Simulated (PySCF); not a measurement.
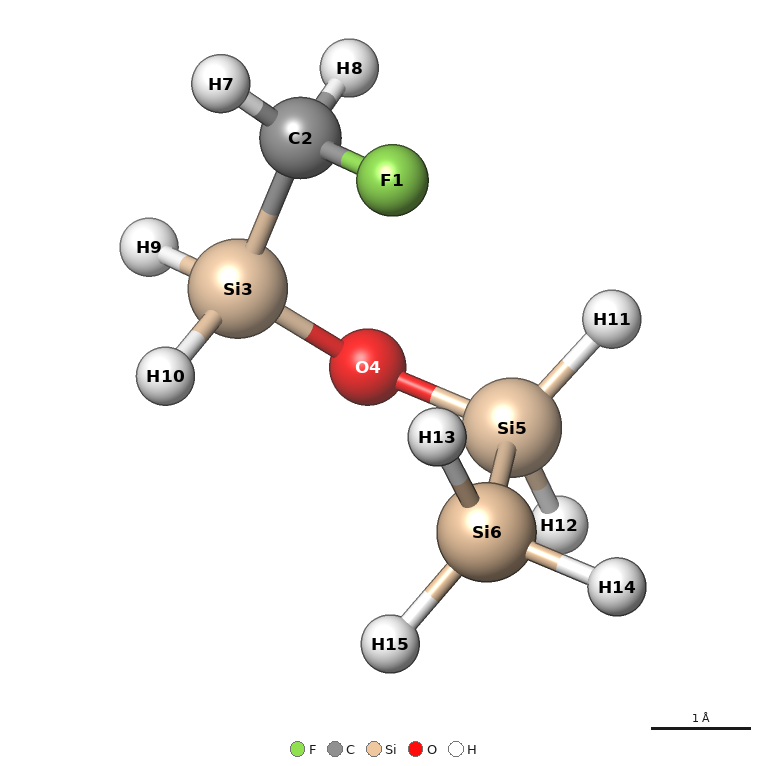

The view is orthographic, and the bar gives the scale. The computed structure is the end point of a PBE0-D3(BJ)/def2-SVP optimisation. No frequency run is at hand to confirm it as a minimum.

Write Cartesian coordinates in Å in the frame of the picture: x to the right, y up, z towards the viewer, origin at the mean of the atomic positions.

```xyz
15
CH9FOSi3
F    0.06   1.70   1.07
C   -0.87   2.13   0.14
Si  -1.50   0.60  -0.79
O   -0.19  -0.19  -1.41
Si   1.27  -0.81  -0.87
Si   1.01  -1.86   1.21
H   -1.68   2.68   0.65
H   -0.38   2.83  -0.55
H   -2.40   1.02  -1.91
H   -2.24  -0.28   0.16
H    2.28   0.29  -0.78
H    1.74  -1.79  -1.89
H    0.51  -0.90   2.23
H    2.33  -2.42   1.65
H    0.04  -2.99   1.09
```

Run time: the PBE0-D3(BJ)/def2-SVP geometry optimisation behind this (15 atoms in its input) needed 1.7 min on one thread (processor not recorded).
